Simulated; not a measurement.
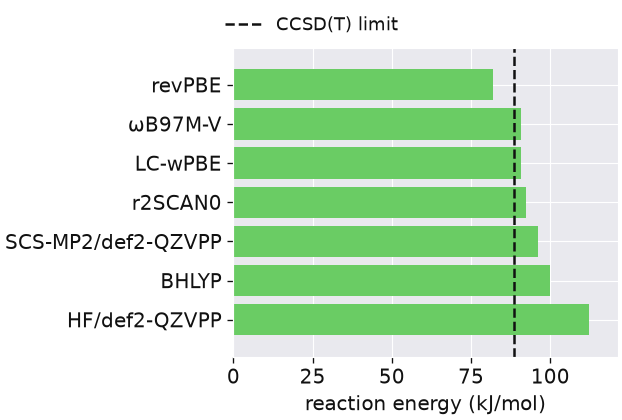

Electronic reaction energy of GaSiH₅O ([SiH3][O][GaH2]) + CH₃BO (B1CO1) → CH₄BGaO ([GaH2][CH]1BO1) + SiH₄O (O[SiH3]) (SMILES in brackets) at several levels (functionals in def2-TZVPP unless a basis is named), isolated molecules at PBE0-D4 triple-zeta geometries, minima by their frequencies, no zero-point or thermal terms. The line is frozen-core CCSD(T) at the basis limit (MP2 extrapolated from triple and quadruple zeta, plus CCSD(T) less MP2 in a smaller set). No dispersion term is added to revPBE, LC-wPBE, r2SCAN0 and BHLYP. The distance of SCS-MP2/def2-QZVPP to the limit includes basis error. The limit lies 4.5 kJ/mol from CCSD(T)/def2-TZVPP, so the line itself is uncertain by a part of that.

**Which level comes closest to the line (CCSD(T) limit), and which misses most?**

Closest ωB97M-V (90.7 kJ/mol), against 88.7 kJ/mol; farthest HF/def2-QZVPP (112.3 kJ/mol).

**Give the values.**

```
             level  kJ/mol  less CCSD(T) limit
            revPBE    82.1                −6.6
           ωB97M-V    90.7                 2.0
           LC-wPBE    90.8                 2.1
           r2SCAN0    92.3                 3.6
SCS-MP2/def2-QZVPP    96.2                 7.5
             BHLYP   100.0                11.4
     HF/def2-QZVPP   112.3                23.6
     CCSD(T) limit    88.7                 0.0
```

Note: no scalar relativity up to krypton; outer-core shells are correlated without core-valence functions, which makes the correlated values less sure.
